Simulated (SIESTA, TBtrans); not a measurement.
# 5 layers of MgO(001) between ordered FeCo, Co at both faces (100) leads (relaxed at zero bias, lead layers held): electron transport, part 3 of 5

Which level of theory is enough for the transmission of 5 layers of MgO(001) between ordered FeCo, Co at both faces (100) leads (relaxed at zero bias, lead layers held)? The current runs along the third cell vector; the first and last atoms are layers of the leads.

SIESTA 5.4.2 and TBtrans 5.4.2; PBE, numerical atomic orbitals (DZP), PseudoDojo norm-conserving files converted to PSML; other levels are named step by step (the session's first sound run).

So far. Step 2 (Relaxing the channel): The path lists 6 of the run's 7 geometries; the energy of the last one is missing from the table. From the first geometry to the last the energy changes by -0.366 eV. Step 3 (The electrode): SIESTA lists orbital radii in bohr. The longest on the lead's atoms, 6.58 bohr, is 3.48 Å, so two such orbitals overlap up to 6.96 Å; the nearest atoms of layers two apart are 10.20 Å apart. The projectors of the pseudopotentials let the Hamiltonian reach a little farther than the overlap.

## Step 4: Self-consistent junction, 0 V, case PBE, DZP, periodic

This step: PBE, numerical atomic orbitals (DZP), PseudoDojo norm-conserving files converted to PSML; periodic run of the junction (SIESTA 5.4.2).

System of this step: 5 layers of MgO(001) between ordered FeCo, Co at both faces (100) leads as built, then relaxed. The cell holds 27 atoms: 8 Fe, 9 Co, 5 O and 5 Mg. Cell: a = 2.857 Å, b = 2.857 Å, c = 35.576 Å, α = 90.0°, β = 90.0°, γ = 90.0°. Regions: left electrode layer, 6 atoms (3 Fe and 3 Co); scattering region, 15 atoms (2 Fe, 3 Co, 5 O and 5 Mg); right electrode layer, 6 atoms (3 Fe and 3 Co). The structure's axis is c.

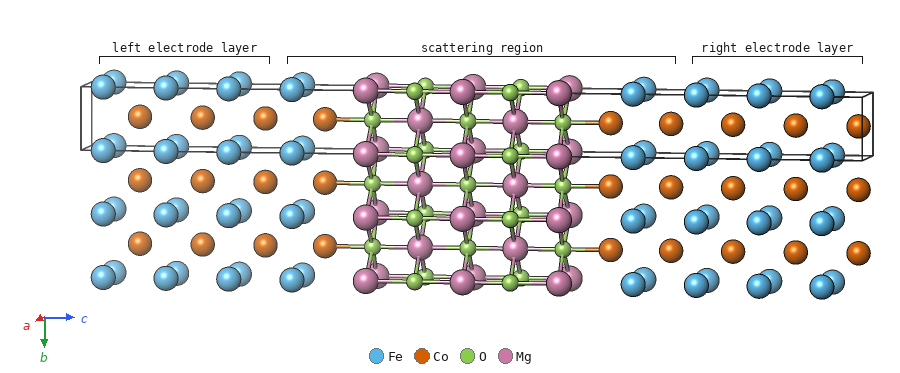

The cell of this step (iron blue, cobalt orange, oxygen green, magnesium pink). 1×3×1 cells are drawn. Some periodic images of atoms are drawn too.

The junction runs as a periodic cell, and its Hamiltonian is saved for the transmission.

Input file DEV.fdf:

```
SystemLabel DEV
NumberOfAtoms 27
NumberOfSpecies 4
%block ChemicalSpeciesLabel
  1 26 Fe
  2 27 Co
  3 8 O
  4 12 Mg
%endblock ChemicalSpeciesLabel
LatticeConstant 1.0 Ang
%block LatticeVectors
  2.857000 0.000000 0.000000
  0.000000 2.857000 0.000000
  0.000000 0.000000 35.576000
%endblock LatticeVectors
AtomicCoordinatesFormat Ang
%block AtomicCoordinatesAndAtomicSpecies
  0.000000 0.000000 0.714250 1
  1.428500 1.428500 2.142750 2
  0.000000 0.000000 3.571250 1
  1.428500 1.428500 4.999750 2
  0.000000 0.000000 6.428250 1
  1.428500 1.428500 7.856750 2
  -0.000000 0.000000 9.305670 1
  1.428500 1.428500 10.570792 2
  1.428500 1.428500 12.736002 3
  -0.000000 -0.000000 12.670524 4
  0.000000 -0.000000 14.898237 3
  1.428500 1.428500 14.900485 4
  1.428500 1.428500 17.075434 3
  0.000000 -0.000000 17.075816 4
  0.000000 0.000000 19.247157 3
  1.428500 1.428500 19.237115 4
  1.428500 1.428500 21.405517 3
  0.000000 -0.000000 21.463358 4
  1.428500 1.428500 23.576777 2
  0.000000 -0.000000 24.842893 1
  1.428500 1.428500 26.326426 2
  0.000000 0.000000 27.719250 1
  1.428500 1.428500 29.147750 2
  0.000000 0.000000 30.576250 1
  1.428500 1.428500 32.004750 2
  0.000000 0.000000 33.433250 1
  1.428500 1.428500 34.861750 2
%endblock AtomicCoordinatesAndAtomicSpecies
%block DM.InitSpin
  1 2.60
  2 1.80
  3 2.60
  4 1.80
  5 2.60
  6 1.80
  7 2.60
  8 1.80
  19 1.80
  20 2.60
  21 1.80
  22 2.60
  23 1.80
  24 2.60
  25 1.80
  26 2.60
  27 1.80
%endblock DM.InitSpin
XC.Functional GGA
XC.Authors PBE
PAO.BasisSize DZP
PAO.EnergyShift 0.01 Ry
PAO.SplitNorm 0.15
Mesh.Cutoff 300 Ry
ElectronicTemperature 300 K
Spin polarized
MaxSCFIterations 200
SCF.MustConverge true
SCF.DM.Tolerance 0.0001
SCF.H.Tolerance 0.001 eV
SCF.Mixer.Method Pulay
SCF.Mixer.Weight 0.05
SCF.Mixer.History 10
WriteMullikenPop 1
%block kgrid.MonkhorstPack
  10 0 0 0.0
  0 10 0 0.0
  0 0 2 0.0
%endblock kgrid.MonkhorstPack
%block TS.Elecs
  Left
  Right
%endblock TS.Elecs
%block TS.Elec.Left
  HS ELEC.TSHS
  DM-init bulk
  chemical-potential Left
  semi-inf-direction -A3
  electrode-position 1
  bulk true
  Eta 0.0001 eV
  Out-of-core false
  tbt.Out-of-core false
%endblock TS.Elec.Left
%block TS.Elec.Right
  HS ELEC.TSHS
  DM-init bulk
  chemical-potential Right
  semi-inf-direction +A3
  electrode-position end -1
  bulk true
  Eta 0.0001 eV
  Out-of-core false
  tbt.Out-of-core false
%endblock TS.Elec.Right
%block TS.ChemPots
  Left
  Right
%endblock TS.ChemPots
%block TS.ChemPot.Left
  mu V/2
  contour.eq
    begin
      C-Left
      T-Left
    end
%endblock TS.ChemPot.Left
%block TS.Contour.C-Left
  part circle
  from -120.0 eV + V/2 to -10 kT + V/2
  points 40
  method g-legendre
%endblock TS.Contour.C-Left
%block TS.Contour.T-Left
  part tail
  from prev to inf
  points 10
  method g-fermi
%endblock TS.Contour.T-Left
%block TS.ChemPot.Right
  mu -V/2
  contour.eq
    begin
      C-Right
      T-Right
    end
%endblock TS.ChemPot.Right
%block TS.Contour.C-Right
  part circle
  from -120.0 eV - V/2 to -10 kT - V/2
  points 40
  method g-legendre
%endblock TS.Contour.C-Right
%block TS.Contour.T-Right
  part tail
  from prev to inf
  points 10
  method g-fermi
%endblock TS.Contour.T-Right
TS.Elecs.Neglect.Principal true
TS.Contours.Eq.Pole 2.5 eV
%block TS.Contours.nEq
  neq
%endblock TS.Contours.nEq
%block TS.Contour.nEq.neq
  part line
  from -|V|/2 - 5 kT to |V|/2 + 5 kT
  delta 0.02 eV
  method mid-rule
%endblock TS.Contour.nEq.neq
Diag.ParallelOverK true
SaveElectrostaticPotential true
DM.UseSaveDM true
SolutionMethod diagon
TS.HS.Save true
```

Command:

```
> OMP_NUM_THREADS=1 mpirun -n 4 siesta DEV.fdf > periodic.scf0.out
```

What it wrote:

```text
[set-up: chosen lines alone; mixer, timer, moment and ruler lines and repeats of a warning are left out throughout]
                           *  WELCOME TO SIESTA  *
reinit: Reading from file DEV.fdf
reinit: System Label: DEV
Semicore shell(s) with  8 electrons included in the valence for Fe
Semicore shell(s) with  8 electrons included in the valence for Co
Semicore shell(s) with  8 electrons included in the valence for Mg
# WARNING: This information might be incomplete!
siesta: System type = bulk
initatomlists: Number of atoms, orbitals, and projectors:     27   433   411
redata: Spin configuration                          = collinear
redata: Mesh Cutoff                                 =   300.0000 Ry
redata: Max. number of SCF Iter                     =      200
Total number of electrons:   361.000000
siesta: k-grid: Number of k-points = 116
Attempting to read DM from file... Failed...
InitMesh: MESH = 30 x 30 x 384 = 345600
InitMesh: Mesh cutoff (required, used) =   300.000   304.736 Ry
[...]
iscf     Eharris(eV)        E_KS(eV)     FreeEng(eV)     dDmax    Ef(eV) dHmax(eV)
   scf:    1   -74662.218085   -74964.030494   -74964.048407  0.645214 -1.763683 78.377092
   scf:    2   -40527.513673   -63974.729758   -63974.787225  0.956533 -3.124275979.212550
   scf:    3   -71375.496144   -74813.025133   -74813.054266  0.903484 -2.365139165.389226
   scf:    4   -74925.477061   -74923.911772   -74923.931341  0.140135 -2.573859112.702313
   scf:    5   -74991.446424   -74981.513330   -74981.528873  0.085004 -2.649222 77.828311
   scf:    6   -75057.709883   -75023.779250   -75023.790871  0.092022 -3.308204 65.903755
   scf:    7   -75091.892796   -75062.810806   -75062.822281  0.082945 -3.930358 41.326780
   scf:    8   -75084.765393   -75082.421847   -75082.439037  0.071684 -4.174279  8.331724
   scf:    9   -75049.911935   -75072.475933   -75072.498385  0.048958 -4.271163 29.824646
   scf:   10   -75063.667267   -75070.486104   -75070.510806  0.069567 -3.988883 36.269734
   scf:   11   -75065.875894   -75068.519277   -75068.545673  0.024507 -4.069416 40.002010
   scf:   12   -75091.825131   -75083.457550   -75083.479650  0.028093 -4.112988 15.250814
   scf:   13   -75087.096369   -75086.043704   -75086.061056  0.009651 -4.096339  4.192698
   scf:   14   -75086.296850   -75086.193874   -75086.210705  0.003187 -4.085080  2.236905
   scf:   15   -75086.278823   -75086.257263   -75086.273741  0.003239 -4.073468  0.986725
   scf:   16   -75086.317394   -75086.287599   -75086.303562  0.005639 -4.064158  0.734441
   scf:   17   -75086.411403   -75086.350904   -75086.366032  0.018262 -4.030534  0.309882
   scf:   18   -75086.367883   -75086.360741   -75086.375970  0.005315 -4.014369  0.461686
   scf:   19   -75086.361349   -75086.366238   -75086.381521  0.003612 -4.015076  0.677924
   scf:   20   -75086.353864   -75086.369438   -75086.385062  0.002386 -4.013591  0.749906
   scf:   21   -75086.385182   -75086.379379   -75086.395140  0.004019 -4.014267  0.123121
   scf:   22   -75086.381045   -75086.380206   -75086.396032  0.000994 -4.014643  0.114269
   scf:   23   -75086.383175   -75086.381739   -75086.397691  0.002721 -4.012507  0.044004
   scf:   24   -75086.382208   -75086.381981   -75086.397978  0.000549 -4.011307  0.037707
   scf:   25   -75086.382472   -75086.382223   -75086.398275  0.000709 -4.010735  0.022745
   scf:   26   -75086.383119   -75086.382649   -75086.398835  0.001473 -4.008473  0.027798
   scf:   27   -75086.382760   -75086.382709   -75086.398922  0.000418 -4.008278  0.009888
   scf:   28   -75086.382729   -75086.382718   -75086.398952  0.000284 -4.007754  0.006521
   scf:   29   -75086.382721   -75086.382720   -75086.398962  0.000212 -4.007230  0.011167
   scf:   30   -75086.382712   -75086.382716   -75086.398969  0.000207 -4.007026  0.007915
   scf:   31   -75086.382713   -75086.382714   -75086.398973  0.000108 -4.006839  0.005643
   scf:   32   -75086.382694   -75086.382704   -75086.398973  0.000157 -4.006799  0.003791
   scf:   33   -75086.382707   -75086.382706   -75086.398976  0.000073 -4.006796  0.002284
   scf:   34   -75086.382709   -75086.382707   -75086.398978  0.000051 -4.006771  0.002117
   scf:   35   -75086.382712   -75086.382710   -75086.398979  0.000071 -4.006717  0.001148
   scf:   36   -75086.382710   -75086.382710   -75086.398979  0.000014 -4.006677  0.001208
   scf:   37   -75086.382711   -75086.382710   -75086.398979  0.000031 -4.006674  0.000861
SCF Convergence by DM+H criterion
max |DM_out - DM_in|         :     0.0000314017
max |H_out - H_in|      (eV) :     0.0008605768
SCF cycle converged after 37 iterations
[...]
siesta: E_KS(eV) =           -75086.3827
[...]
Max    0.402397    constrained
[...]
siesta: Final energy (eV):
siesta:  Band Struct. =  -13078.524208
siesta:       Kinetic =   35351.454484
siesta:       Hartree =   57132.959474
siesta:         Edftu =       0.000000
siesta:       Eso     =       0.000000
siesta:    Ext. field =       0.000000
siesta:         Exch. =  -11787.846247
siesta:         Corr. =    -620.085270
siesta:     Bulk bias =       0.000000
siesta:   Exch.-corr. =  -12407.931518
siesta:  Ion-electron = -151593.397601
siesta:       Ion-ion =   -3569.467550
siesta:       Ekinion =       0.000000
siesta: D3 dispersion =       0.000000
siesta:         Total =  -75086.382710
siesta:         Fermi =      -4.006674
siesta: Atomic forces (eV/Ang):
siesta:      1   -0.000000   -0.000000    0.054122
siesta:      2   -0.000000    0.000000   -0.009247
siesta:      3    0.000000   -0.000000    0.033908
siesta:      4   -0.000000    0.000000   -0.050708
siesta:      5    0.000000    0.000000    0.211674
siesta:      6   -0.000000    0.000000   -0.402397
siesta:      7   -0.000000    0.000000   -0.024170
siesta:      8    0.000000    0.000000   -0.066220
siesta:      9   -0.000000    0.000000   -0.029771
siesta:     10   -0.000000   -0.000000    0.056812
siesta:     11    0.000000    0.000000   -0.046147
siesta:     12   -0.000000    0.000000    0.099621
siesta:     13   -0.000000    0.000000   -0.011251
siesta:     14   -0.000000   -0.000000   -0.141487
siesta:     15    0.000000    0.000000    0.037444
siesta:     16   -0.000000   -0.000000    0.124790
siesta:     17    0.000000   -0.000000    0.006546
siesta:     18   -0.000000   -0.000000    0.183901
siesta:     19   -0.000000   -0.000000    0.134620
siesta:     20   -0.000000   -0.000000    0.013461
siesta:     21   -0.000000    0.000000    0.117333
siesta:     22    0.000000    0.000000   -0.123079
siesta:     23   -0.000000   -0.000000    0.096203
siesta:     24    0.000000   -0.000000   -0.032993
siesta:     25   -0.000000   -0.000000    0.041905
siesta:     26    0.000000   -0.000000   -0.010476
siesta:     27   -0.000000    0.000000    0.010482
siesta: ----------------------------------------
siesta:    Tot   -0.000000    0.000000    0.274877
[...]
WARNING: BASIS_ENTHALPY and BASIS_HARRIS_ENTHALPY files are deprecated. They will be removed in future releases.
[...]
Mulliken Atomic Populations:
Atom #   charge [q] valence [e]      Sz [e]  Species
     1     0.007075   15.992925    2.919036  Fe
     2    -0.007656   17.007656    1.733059  Co
     3     0.006471   15.993529    2.911218  Fe
     4    -0.006401   17.006401    1.719794  Co
     5     0.004166   15.995834    2.909708  Fe
     6     0.027882   16.972118    1.663213  Co
     7    -0.103313   16.103313    2.805149  Fe
     8     0.108955   16.891045    1.656115  Co
     9    -0.916863    6.916863    0.023951  O
    10     0.887300    9.112700   -0.056345  Mg
    11    -1.006920    7.006920    0.000966  O
    12     1.005988    8.994012    0.003993  Mg
    13    -1.017806    7.017806    0.000071  O
    14     1.009989    8.990011   -0.000056  Mg
    15    -1.010769    7.010769    0.001022  O
    16     1.007916    8.992084    0.004004  Mg
    17    -0.915744    6.915744    0.024452  O
    18     0.890273    9.109727   -0.055290  Mg
    19     0.108994   16.891006    1.669375  Co
    20    -0.096125   16.096125    2.819090  Fe
    21     0.026508   16.973492    1.666440  Co
    22    -0.006804   16.006804    2.896297  Fe
    23    -0.002322   17.002322    1.715573  Co
    24     0.006137   15.993863    2.912016  Fe
    25    -0.006420   17.006420    1.732987  Co
    26     0.006599   15.993401    2.918312  Fe
    27    -0.007112   17.007112    1.729640  Co
-------------------------------------------
 Total     0.000000               38.323790
[...]
Job completed
Job completed
```

Wall time 10 min (4 MPI ranks of Arm Neoverse V2, shared host); peak memory 1.2 GiB.

Numbers from this step:

| Property | Result |
| --- | --- |
| free energy | -75086.3990 eV |
| Fermi energy | -4.007 eV |
| orbitals | 433 |

Mulliken moment by element, in μB:

| element | atoms | mean | spread (r.m.s.) | least | largest |
| --- | --- | --- | --- | --- | --- |
| Fe | 8 | 2.89 | 0.04 | 2.81 | 2.92 |
| Co | 9 | 1.70 | 0.03 | 1.66 | 1.73 |
| O | 5 | 0.01 | 0.01 | 0.00 | 0.02 |
| Mg | 5 | -0.02 | 0.03 | -0.06 | 0.00 |

The atoms farthest from the mean of their element:

```
atom        x, y, z (Å)  Mulliken moment (μB)
 Fe7   0.00, 0.00, 9.31                  2.81
Fe20  0.00, 0.00, 24.84                  2.82
 Co8  1.43, 1.43, 10.57                  1.66
Mg10  0.00, 0.00, 12.67                 -0.06
Mg18  0.00, 0.00, 21.46                 -0.06
 Co6   1.43, 1.43, 7.86                  1.66
 Co2   1.43, 1.43, 2.14                  1.73
Co25  1.43, 1.43, 32.00                  1.73
```

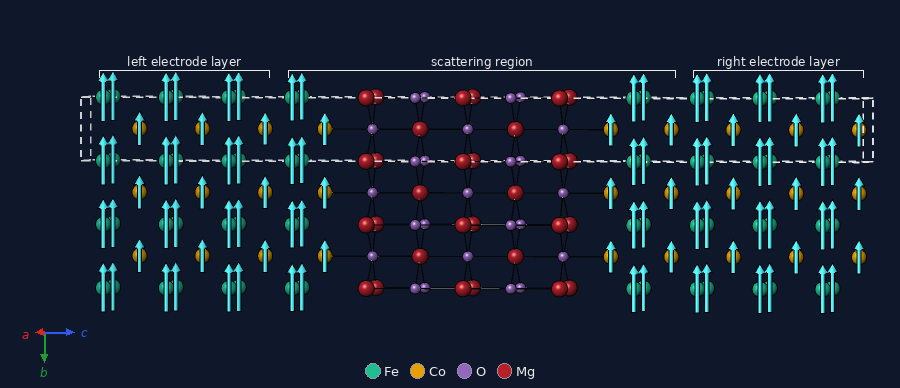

Mulliken moment as arrows, the longest 2.92 μB. Up and down stand for the sign. Arrows give size and sign along the axis of quantisation, drawn up and down the page. 1×3×1 cells are drawn. Some periodic images of atoms are drawn too.

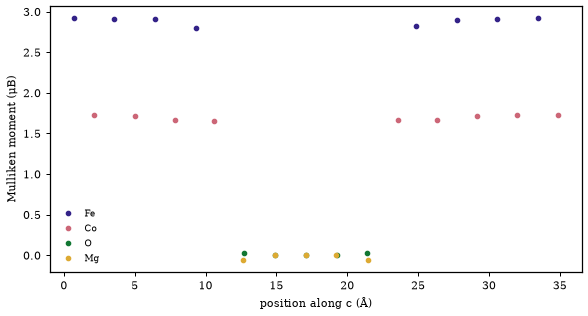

Mulliken moment along the cell.

This run is periodic; the leads' self-energies come in only at the next step.

[end of part 3 of 5]

[Logs are printed without paths, hosts, clocks, repeated set-up lines and the standing remarks that a program may print on its own settings, such as how far it seeks lower states.]

[Hosts, paths, dates, database ids (printed as entryN), source tags and the programs' standing remarks are cut or masked in the printed files.]

[The hand estimate by Mott's formula is printed only where it lies within 25 % of the full integral.]
